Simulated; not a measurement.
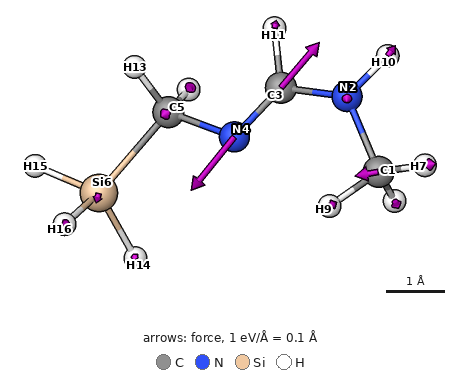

Starting geometry of C3H10N2Si with the computed forces as purple arrows. The picture is a ball-and-stick view, seen at a tilt.

The run was meant to prepare an end point of a later path (hydrogen shift) calculation, from a guessed geometry; whether the relaxed structure still is that end point isn't judged here.

All numbers below come from RKS PBE/STO-3G.

Input
```yaml
crystal:
  periodic: [false, false, false]
  atoms:
    - { symbol: C, position_ang: [1.7117, -2.028, 0.8829] }
    - { symbol: "N", position_ang: [2.0124, -0.9217, -0.0412] }
    - { symbol: C, position_ang: [1.0591, -0.0109, -0.4858] }
    - { symbol: "N", position_ang: [-0.0127, 0.1577, 0.01] }
    - { symbol: C, position_ang: [-0.852, 1.2018, -0.6702] }
    - { symbol: Si, position_ang: [-2.5414, 1.381, 0.133] }
    - { symbol: H, position_ang: [2.5912, -2.5252, 1.1727] }
    - { symbol: H, position_ang: [1.0165, -2.6723, 0.3858] }
    - { symbol: H, position_ang: [1.1985, -1.5704, 1.8198] }
    - { symbol: H, position_ang: [2.7768, -1.1306, -0.6543] }
    - { symbol: H, position_ang: [1.4648, 0.5982, -1.2897] }
    - { symbol: H, position_ang: [-0.9571, 0.9847, -1.7] }
    - { symbol: H, position_ang: [-0.3782, 2.1942, -0.5813] }
    - { symbol: H, position_ang: [-3.3564, 0.1215, 0.0199] }
    - { symbol: H, position_ang: [-3.3108, 2.4239, -0.5482] }
    - { symbol: H, position_ang: [-2.4453, 1.7735, 1.5908] }
basis:
  gaussian: { orbitals: STO-3G }
hamiltonian:
  xc: pbe
relax:
  f_tol: 0.02
  max_steps: 50
output:
  orbitals: {}
```

Command:
```bash
dft run input.yaml --threads 1 --pin off --max-ram 2048MiB --backend cpu --events-out ev --progress --plain --runs-dir out
```

### What follows when this structure is relaxed?

It isn't relaxed: the largest force vector, on N4, is 12.32 eV/Å. The final displacements have little in common with the starting forces (cosine between the two patterns −0.03). After 27 accepted moves (30 points after the start) the energy has fallen by 1.436 eV. The largest force component goes from 11 to 0.0086 eV/Å. The line search rejected the trial steps at points 3, 10, 18 of the run, counted from 0. The forces were under the threshold at step 26 (counted from 0), but the run went on from there. H10 moves most after the best rigid fit: 1.23 Å. By element the largest moves are H 1.23 Å, C 0.55 Å, N 0.44 Å, Si 0.26 Å. Among the contacts that change: C3–N4 1.193 → 1.331 Å, Si6–H16 1.513 → 1.454 Å, C1–H7 1.051 → 1.110 Å, C5–H12 1.058 → 1.114 Å. Among the angles between lasting bonds that change: C1–N2–C3 123.5° → 116.2°, N2–C1–H8 107.1° → 113.1°, C3–N2–H10 117.6° → 111.6°. Among other motions, groups turn about N4–C5 by about 60°.

Limits of the set-up: STO-3G is a minimal basis, so the numbers are rough.

Time and hardware: the PBE/STO-3G relaxation behind this (16 atoms in its input) took 53 s on one thread of AMD EPYC 9R45 (Zen 5), with a peak memory of 0.14 GiB. The host was shared, so the time is rough. The program was a development build.
